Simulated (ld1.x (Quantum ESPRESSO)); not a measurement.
# Pseudopotential generation for He

System: helium (He, Z = 2), core none, reference valence 1s2, valence charge 2.
Method: ultrasoft potential, PBE, scalar-relativistic, made with ld1.x (Quantum ESPRESSO) 7.5.

## The input
```
 &input
   title='He', zed=2., rel=1, dft='PBE', iswitch=3,
   config='[He] 2p-2',
   nld=2, rlderiv=0.60, eminld=-3.0, emaxld=5.0, deld=0.02
 /
 &inputp
   pseudotype=3, tm=.true., lloc=-1, rcloc=0.45,
   nlcc=.false.,
   which_augfun='PSQ', rmatch_augfun=0.45,
   file_pseudopw='He.UPF', file_wfcaegen='ae.wfc', file_wfcncgen='nc.wfc', file_beta='beta', file_chi='chi', file_wfcusgen='us.wfc'
 /
4
1S  1  0   2.00   0.00  0.50  0.55  0.0
1S  1  0   0.00   0.05  0.50  0.55  0.0
2P  2  1  -2.00   0.25  0.40  0.45  0.0
2P  2  1  -2.00   2.15  0.40  0.45  0.0
 &test
   configts(1)='1s2'
 /
```

Run as:
```bash
ld1.x < He.in > He.out
```

## Log
```
     Program LD1 v.7.5
     --------------------------- All-electron run ----------------------------

     He
     scalar relativistic calculation

     atomic number is  2.00
     dft =PBE   lsd =0 sic =0 latt =0  beta=0.20 tr2=1.0E-14
     Exchange-correlation= PBE
                           (   1   4   3   4   0   0   0)
     mesh = 985 r(mesh) = 100.16840 a.u. xmin = -7.00 dx = 0.01250
     1 Ry =  13.60569312 eV, c = 137.03599908

     n l     nl                  e(Ry)          e(Ha)          e(eV)
     1 0     1S 1( 2.00)        -1.1586        -0.5793       -15.7639

     final scf error:  5.1E-15 reached in  28 iterations

     Etot =      -5.786174 Ry,      -2.893087 Ha,     -78.724912 eV

     Ekin =       5.712663 Ry,       2.856331 Ha,      77.724739 eV
     Encl =     -13.459996 Ry,      -6.729998 Ha,    -183.132572 eV
     Eh   =       4.053675 Ry,       2.026837 Ha,      55.153052 eV
     Exc  =      -2.092516 Ry,      -1.046258 Ha,     -28.470131 eV

     normalization and overlap integrals

     s(1S/1S) =  1.000000  <r> =   0.9458  <r2> =    1.2546  r(max) =   0.5595

     ------------------------ End of All-electron run ------------------------

     --------------------- Generating US pseudopotential ---------------------

      Generating local potential from pseudized AE potential:
      Matching radius rcloc =   0.4500

      Local pseudo, rcloc= 0.452 Estimated cut-off energy=   113.30 Ry
      Wfc-us  1S rcutus= 0.553  Estimated cut-off energy=   145.30 Ry
      Wfc-us  1S rcutus= 0.553  Estimated cut-off energy=   148.37 Ry
      Wfc-us  2P rcutus= 0.452  Estimated cut-off energy=   331.44 Ry
      Wfc-us  2P rcutus= 0.452  Estimated cut-off energy=   333.24 Ry

 %%%%%%%%%%%%%%%%%%%%%%%%%%%%%%%%%%%%%%%%%%%%%%%%%%%%%%%%%%%%%%%%%%%%%%%%%%%%%%
     Error in routine find_q (1):
     problem finding q
 %%%%%%%%%%%%%%%%%%%%%%%%%%%%%%%%%%%%%%%%%%%%%%%%%%%%%%%%%%%%%%%%%%%%%%%%%%%%%%

     stopping ...
```

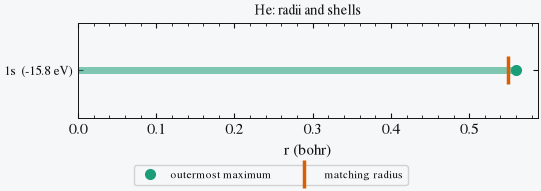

Outer shells of the all-electron reference atom: each bar runs from the outermost node (or the nucleus) to the outermost maximum of u(r); the tick is the radius chosen for the pseudo-wave. Shells without a tick have no pseudo-wave of their own. Levels, nodes and maxima are from ld1.x, scalar-relativistic.

- Radii against the shells: 1s: 0.55 bohr, inside the maximum.

## What the run reported

- outcome: ended with an error
- hardware: 1 CPU thread, shared host

## What went wrong

The generator stopped with the message “find_q: problem finding q”. In words: no Bessel wave vectors were found that match the logarithmic derivative at the chosen radius.

The run behind this lasted 0.06 s of wall time on one thread (processor not recorded).
